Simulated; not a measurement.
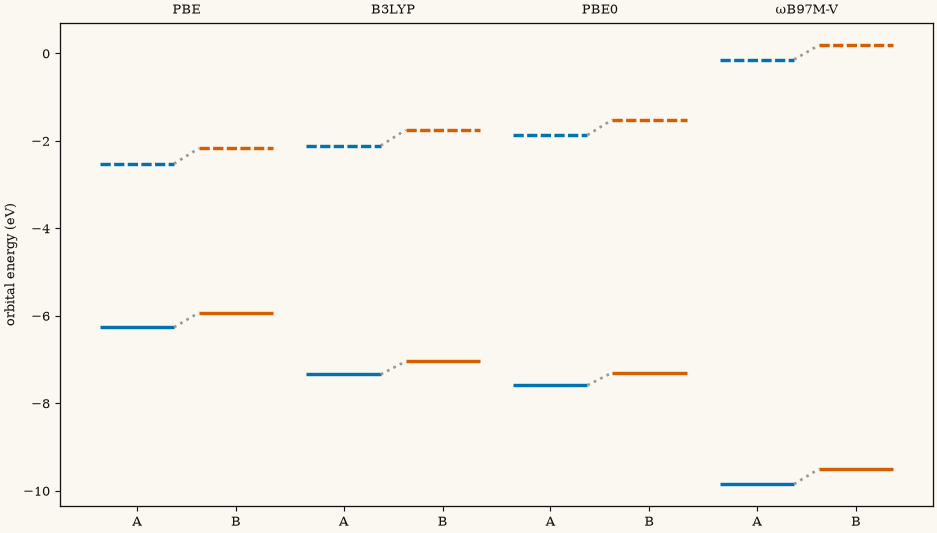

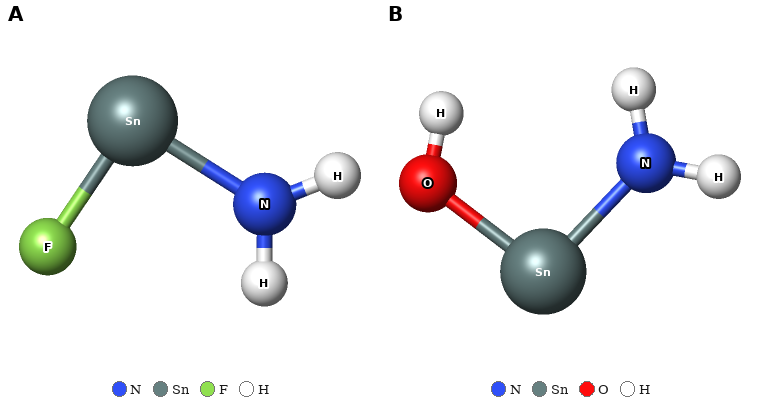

One change: A, SnNH₂F (SMILES [NH2][Sn][F]), becomes B, SnNH₃O (SMILES [NH2][Sn][OH]). F on Sn is replaced by OH. HOMO (solid) and LUMO (dashed) computed in def2-TZVPP at PBE0-D4/def2-TZVP geometries, both minima by their frequencies, gas phase. Empty levels above zero depend strongly on the basis.

Question: What does the change do to HOMO and LUMO?

Answer: PBE: the HOMO rises by 0.33 eV, the LUMO rises by 0.35 eV, and the separation goes from 3.74 to 3.76 eV. B3LYP: the HOMO rises by 0.30 eV, the LUMO rises by 0.36 eV, and the separation goes from 5.23 to 5.29 eV. PBE0: the HOMO rises by 0.29 eV, the LUMO rises by 0.35 eV, and the separation goes from 5.72 to 5.78 eV. ωB97M-V: the HOMO rises by 0.35 eV, the LUMO rises by 0.33 eV, and the separation goes from 9.71 to 9.69 eV.

Question: Do the functionals agree on the effect?

Answer: They agree on the direction for both levels; the HOMO shift lies between 0.29 and 0.35 eV and the LUMO shift between 0.33 and 0.36 eV, while the separations themselves differ by up to 6.0 eV between functionals.

Known limits of this run: core potentials past krypton; spin-orbit coupling is left out, and with Sn it can shift these values.
